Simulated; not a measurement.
# BH4N2···H2O (doublet): what the fields show

Input

```
crystal:
  periodic: [false, false, false]
  atoms:
    - { symbol: B, position_ang: [-0.170086, 0.026299, -0.326269] }
    - { symbol: H, position_ang: [-0.057186, -0.204611, 2.049506] }
    - { symbol: "N", position_ang: [1.153902, 0.073495, -0.746981] }
    - { symbol: H, position_ang: [1.922748, -0.022246, -0.116697] }
    - { symbol: H, position_ang: [1.439647, 0.232946, -1.696461] }
    - { symbol: "N", position_ang: [-1.335176, 0.144582, -1.077215] }
    - { symbol: H, position_ang: [-2.245388, 0.12497, -0.66833] }
    - { symbol: H, position_ang: [-1.353768, 0.297329, -2.069682] }
    - { symbol: O, position_ang: [0.212797, -0.29933, 2.987911] }
    - { symbol: H, position_ang: [-0.081891, -1.174535, 3.231319] }
magnetization:
  spin_polarized: true
  initial_magnetization: 1
basis:
  gaussian: { orbitals: def2-mTZVP }
hamiltonian:
  xc: { name: BHLYP }
relax:
  f_tol: 0.03
  max_steps: 50
output:
  orbitals: {}
```

Launched as:

```sh
dft run input.yaml --threads 4 --pin off --max-ram 5120MiB --backend cpu --events-out ev --progress --plain --runs-dir out
```

The fields are those of the run's last geometry, not of the input's.

These are results of UKS BHLYP/def2-mTZVP, not measurements.

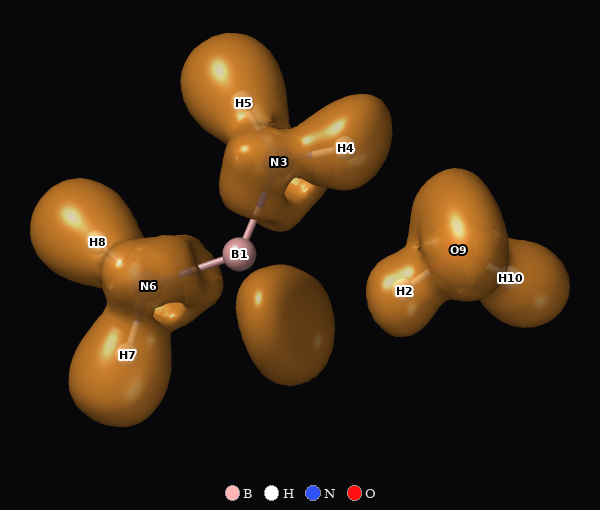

Figure 1. Isosurface of the ELF at 0.75 (orange), seen at a tilt. Core shells and regions of very low density are left out.

Q: What do the ELF domains correspond to?

A: The ELF exceeds this value in one lobe on B, pointing away from the bonds (non-bonding electrons), two joined regions spread over several atoms (H, N), in which their bonds and any lone pairs are merged and one joined region spread over several atoms (H, O), in which their bonds and any lone pairs are merged. Along the contacts the grid gives the following. B1···H2 (2.57 Å): the ELF dips to about 0.05 between them. B–N (1.39 Å): the ELF peaks at about 0.95 between the atoms, as expected for a short, strongly polar bond.

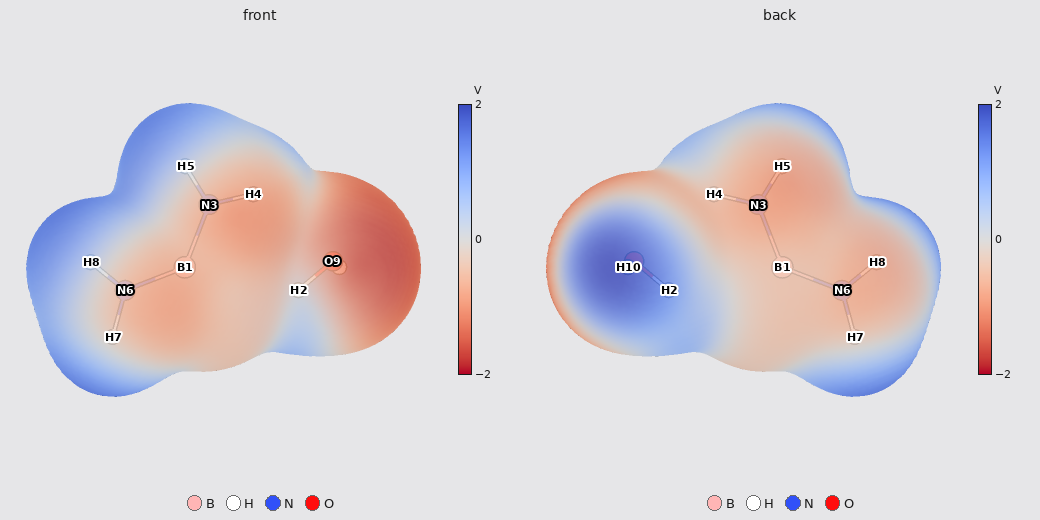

Figure 2. The electrostatic potential painted on the density surface at 0.001 e/bohr³, seen from the front and from behind; the colour scale runs from red (negative) to blue (positive).

Q: Which sites attract a positive test charge, and which a negative one?

A: A positive charge is drawn to the negative regions and a negative charge to the positive ones. The most negative region (about −1.6 V, or −37 kcal/mol for a unit charge) lies over O9, the most positive (about +1.7 V, or +39 kcal/mol for a unit charge) over H10. O9 is a likely acceptor of a hydrogen bond.

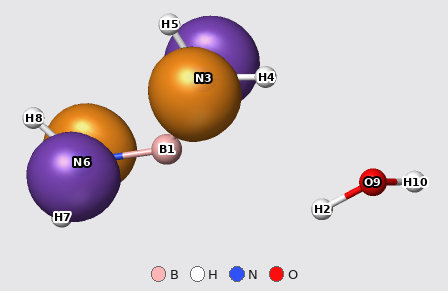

Figure 3. The HOMO−1 (α) at ±0.2 Å⁻³ᐟ² (orange and purple are the two phases), seen at a tilt.

Q: Where does this orbital lie, and at what energy?

A: It lies mainly on N3 (about 40 %) and N6 (about 35 %); largely a combination of lone pairs on N3 and N6. Its energy is −8.33 eV.

Run time: the BHLYP/def2-mTZVP relaxation behind this (10 atoms in its input) took 25 s (wall time) on 4 threads of Arm Neoverse V2, with a peak memory of 0.23 GiB. The host was shared with other jobs. The program was a development build.
